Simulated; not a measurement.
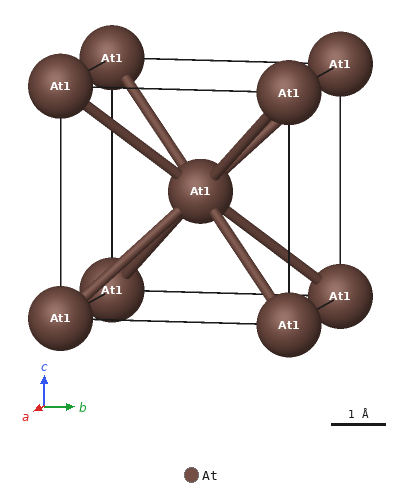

The structure (ball-and-stick view of the cell 2 times as large as that of the calculation, set on its symmetry axes, seen slightly off an axis; atoms are numbered from 1 in the order of the input).

Single-point calculation, with input and output: At

At (Im-3m, 1 atom in the cell), computed with DFT PBE, scalar-relativistic, plane waves, PAW, no spin polarisation.

The structure was built on a prototype by a generator; it need not be a known phase. It belongs to a series of runs on one base structure; here: volume 42.418 Å³/atom. Figures and captions count atoms from 1; the log counts them from 0 in places.

## Input file
```yaml
crystal:
  lattice:
    - [-2.1969914381, 2.1969914381, 2.1969914381]
    - [2.1969914381, -2.1969914381, 2.1969914381]
    - [2.1969914381, 2.1969914381, -2.1969914381]
  atoms:
    - { symbol: At, position: [0.0, 0.0, 0.0] }
basis:
  ecutwfc: 600
  ecutrho_ratio: 5
kpoints:
  mp_grid: { grid: [6, 6, 6] }
hamiltonian:
  xc: pbe
scf:
  occupations: { method: gaussian, width: 0.05 }
output:
  forces: true
  stress: true
  eigenvalues: true
```

Run as:
```bash
dft run input.yaml --threads 2 --pin off --max-ram 3072MiB --backend cpu --events-out ev --progress --plain --runs-dir out
```

## Log
```
Warning: basis.ecutwfc = 600 eV is below the records' recommended 620 eV, and the density's cutoff is lower with it unless basis.ecutrho_ratio is high enough to keep the records' density cutoff: compare with a run at a higher cutoff
Engine: dft, aarch64-unknown-linux-gnu
Pseudopotentials: kind: paw
Pseudopotential: At, paw, valence charge 25, recommended cutoff 620 eV (normal), At.paw
Functional definition: PBE
  parameter kappa = 0.804
  parameter beta = 0.06672455060314922
  exchange = pbe_x(kappa = kappa, mu = beta*pi^2/3)
  correlation = pbe_c(beta = beta)
Crystal: 1 atoms, lattice volume = 42.418 Å³
Basis set: ecut = 600 eV, 1433 PW (Γ), exchange–correlation on 72×72×72 points (8 copies of the dense FFT grid, shifted against one another)
Bands: 17, of which v1, the nominal top of the filled ones, is band 13 counted from 1 (12 counted from 0)
Symmetry: 48 space group operations
Space group: Im-3m (ITA 229), of the structure as read, at distance tolerance 3.5e-5 Å
k-points: 16 of 216
Non-local potential: At, projectors of the file, l = 0: 3, l = 1: 3, l = 2: 3, l = 3: 2
PAW form: soft (Blöchl's): semilocal exchange-correlation on the pseudo side does not see the compensation charge
PAW one-centre angular grid: At, 590 points (default); XC on 64 Gauss nodes
Initial density: superposition of atomic densities (chi_scale 0.1, normalization cell)
Initial wavefunctions: pseudopotential atomic-orbital guess
Functional: x = pbe(κ = 0.804, μ = 0.2195149727645171), c = pbe(β = 0.06672455060314922)
SCF iter   1: F=—  HF=-17754.310155 eV  |F-HF|=—  |Δ(HF+E_count)|=         —  Δρ=5.13e-3  dr2=1.52e-2  ethr=3.10e-3  ⟨swp⟩=5.4  Hψ=1418  notcnv=0
preconditioner: auto → none  [insulator: Δε(μ)=0.169 eV  Ē_g=13.199 eV  σ=0.050 eV  W_gap=0.81  n_scr=12 (ndim 8)  ℏωp=15.1 eV  f_vac=0.005  D(μ)=3.38/eV (n_scr^D=42)  ε∞_Penn≈2.3]
SCF iter   2: F=—  HF=-17754.310111 eV  |F-HF|=—  |Δ(HF+E_count)|=   4.43e-5  Δρ=2.38e-3  dr2=2.18e-3  ethr=6.08e-5  ⟨swp⟩=2.0  Hψ=510  notcnv=0  defer=7
SCF iter   3: F=—  HF=-17754.310940 eV  |F-HF|=—  |Δ(HF+E_count)|=   8.29e-4  Δρ=5.79e-4  dr2=1.01e-4  ethr=8.73e-6  ⟨swp⟩=2.2  Hψ=333  notcnv=0  defer=7
SCF iter   4: F=—  HF=-17754.311012 eV  |F-HF|=—  |Δ(HF+E_count)|=   7.12e-5  Δρ=1.10e-4  dr2=2.58e-6  ethr=4.03e-7  ⟨swp⟩=2.7  Hψ=379  notcnv=0  defer=7
SCF iter   5: F=—  HF=-17754.311018 eV  |F-HF|=—  |Δ(HF+E_count)|=   6.75e-6  Δρ=9.99e-6  dr2=2.17e-8  ethr=4.00e-10  ⟨swp⟩=7.1  Hψ=1607  notcnv=0
SCF iter   6: F=-17754.311018 eV  HF=-17754.311018 eV  |F-HF|=3.20e-10  |Δ(HF+E_count)|=   1.86e-9  Δρ=1.28e-6  dr2=3.82e-10  ethr=8.68e-11  ⟨swp⟩=2.1  Hψ=983  notcnv=0
SCF 1 converged in 6 iterations: F = -17754.311018 eV  dr2 = 3.82e-10
  greatest PAW one-centre occupation: 1.000 electrons in one spin orbital (limit 2), on the At atom at site 0 (counted from 0), in its partial waves of l = 0
SCF converged after 6 iterations
Free energy (F): -17754.311018 eV
Harris-Foulkes:  -17754.311018 eV  (|F-HF|=3.20e-10)
Internal energy: -17754.306788 eV  (E = F + TS)
E sigma→0 (E₀):  -17754.308903 eV
Entropy (-TS):   -0.004230 eV (-4.230 meV/atom)
Fermi energy:    8.382544 eV
--- Per-component energies (eV) ---
  E_band       = -1205.613724
  E_kinetic    = 872.634136
  E_local      = -8002.418447  (includes V_loc(G=0)·N_el)
  E_nonlocal   = 2007.720723
  E_hartree    = 2568.019602
  E_xc         = -258.319247
  E_vxc        = -302.237385  (∫ρ·V_xc dr)
  E_paw        = -11214.995127  (= ΣΔE_a)
  E_vpaw       = -917.350157  (= ΣTr[D̂ρ^β])
  E_aug_tail   = -0.000054  (compensation charges beyond the density's cutoff)
  E_ewald      = -3726.948375
  E_smearing   = -0.004230  (= −TS)
  E_closure    = 0.000000  (closes the sum)
  Σ components = -17754.311018   (vs F -17754.311018, Δ=0.00e0)
--- Forces (eV/Å), atoms counted from 1 ---
  atom   1  At     0.00000000    -0.00000000    -0.00000000
  max |Σ_I F_I| component: 2.47e-31 eV/Å
--- Stress (GPa, compression-positive) ---
       -1.427872       0.000000       0.000000
        0.000000      -1.427872      -0.000000
        0.000000       0.000000      -1.427872
  P = ⅓ Tr σ = -1.4279 GPa (-14.279 kbar)
--- Band table (eV; the first three rows and the last of 16) ---
  k-point 0: bands = ["-172.7963", "-103.1508", "-103.1508", "-103.1508", "-26.1596", "-26.1596", "-26.1596", "-26.1526", "-26.1526", "-6.7221", "9.1006", "9.1006", "9.1006", "12.9639", "18.0633", "18.0633", "18.0633"]
  k-point 1: bands = ["-172.7963", "-103.1508", "-103.1508", "-103.1508", "-26.1602", "-26.1578", "-26.1549", "-26.1533", "-26.1529", "-6.5341", "7.3289", "8.6451", "9.0286", "14.3850", "16.8289", "17.0332", "18.7058"]
  k-point 2: bands = ["-172.7963", "-103.1509", "-103.1508", "-103.1508", "-26.1614", "-26.1567", "-26.1536", "-26.1522", "-26.1455", "-6.1129", "5.1654", "7.9052", "8.8762", "13.8932", "15.7774", "18.6546", "18.9275"]
  k-point 15: bands = ["-172.7963", "-103.1509", "-103.1509", "-103.1509", "-26.1614", "-26.1614", "-26.1424", "-26.1424", "-26.1424", "-5.3264", "5.9471", "5.9471", "5.9471", "12.7767", "12.7767", "22.6347", "22.6347"]
```

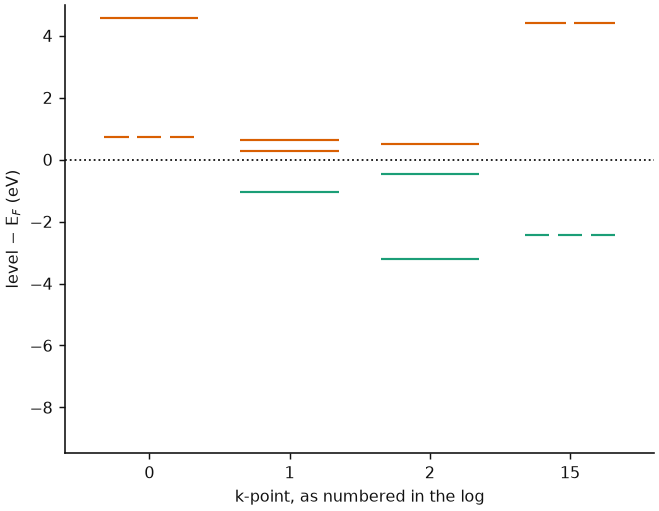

Kohn–Sham levels near the Fermi level (dotted) at the few k-points that the log prints; levels within 0.02 eV of each other stand side by side. The system is metallic on the full mesh.

## Summary

| quantity | value |
| --- | --- |
| outcome | converged |
| space group (tolerance 0.01 Å) | Im-3m (229) |
| electrons treated | 25 |
| free energy | −17754.3110 eV |
| Fermi energy | 8.383 eV |
| gap on the k-point mesh | none (metallic) |
| pressure | −1.43 GPa |
| largest force (length of the vector) | under 0.001 eV/Å |
| hardware | 2 threads of Arm Neoverse V2, 24 GiB of memory available, shared host |
| wall time | 0.58 s (CPU time 1 s) |
| peak memory | 0.29 GiB |

Warnings of the run: the cutoff is below the recommended one. Spin–orbit coupling is left out, which matters for At.
